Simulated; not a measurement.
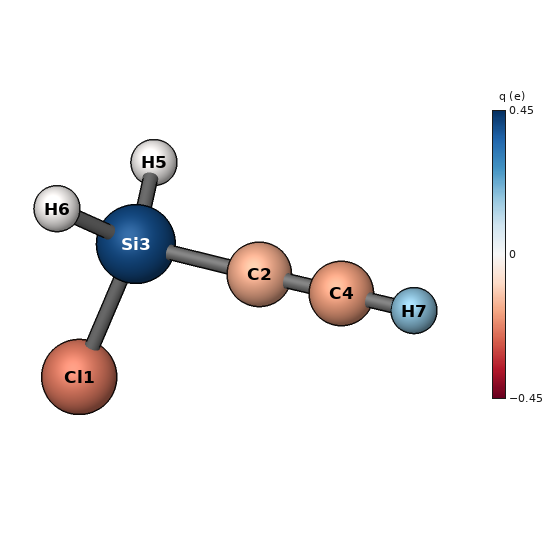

Atoms are coloured by their Mulliken charges. The computed structure is the end point of a PBE0-D4/def2-TZVP optimisation. No frequency run is at hand to confirm it as a minimum. Level of theory: RKS PBE0-D4/def2-TZVP.

> Which atom carries the highest charge (most positive or least negative)?

Si3 (0.41 e).

> And the lowest?

Cl1 (−0.23 e).

List the Mulliken charges.

```json
{"atom": "Cl1", "value (e)": "−0.23"}
{"atom": "C2", "value (e)": "−0.16"}
{"atom": "Si3", "value (e)": "0.41"}
{"atom": "C4", "value (e)": "−0.18"}
{"atom": "H5", "value (e)": "−0.01"}
{"atom": "H6", "value (e)": "−0.01"}
{"atom": "H7", "value (e)": "0.19"}
```

Mulliken values depend strongly on the basis set and can even reverse the polarity of a bond.

Timing: a run of the PBE0-D4/def2-TZVP calculation behind this (7 atoms in its input) needed 20 s on 2 threads of Arm Neoverse V2. The host was shared with other jobs. The program was a development build.
